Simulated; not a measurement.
# States layer by layer in 1T-HfTe₂ bilayer

The density of states of 1T-HfTe₂ bilayer, projected onto the atoms of each layer (PBE-D4, 12 × 12 k-points in the plane). Symbols along the top name the layers, the dashed line is the Fermi level. The brightest or darkest 1 % of values share one colour.

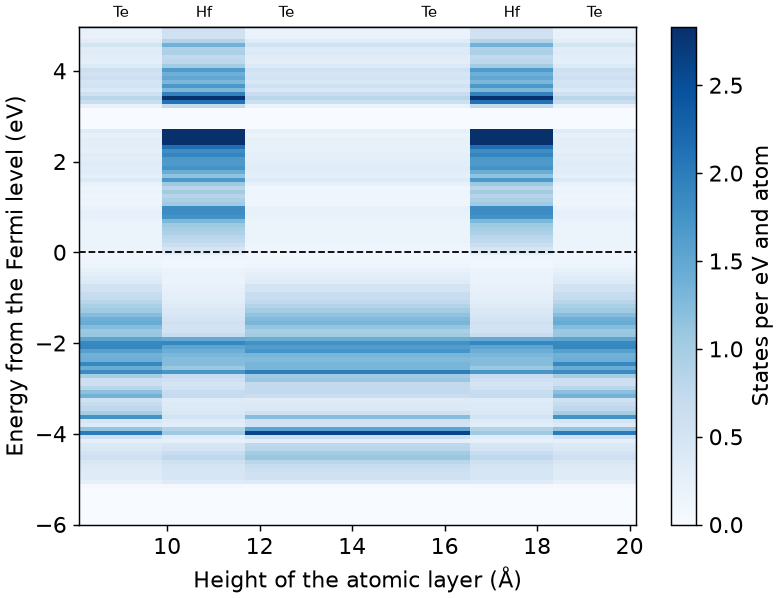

Within 1 eV of the Fermi level the Hf layers at 10.8 and 17.4 Å have the most states, 0.66 per eV and atom, and the Te layers at 12.6 and 15.7 Å the fewest, 0.23. Spin–orbit coupling is left out. Whether such a sheet can be made isn't tested here.

Values given without a source come from calculations.

The run (SCF, bands and DOS, PBE-D4, HfTe2, 6 atoms, k-mesh 12×12×1, cutoff 420 eV) took 26 s on 4 threads of Intel Xeon Platinum 8559C (Emerald Rapids), shared host.
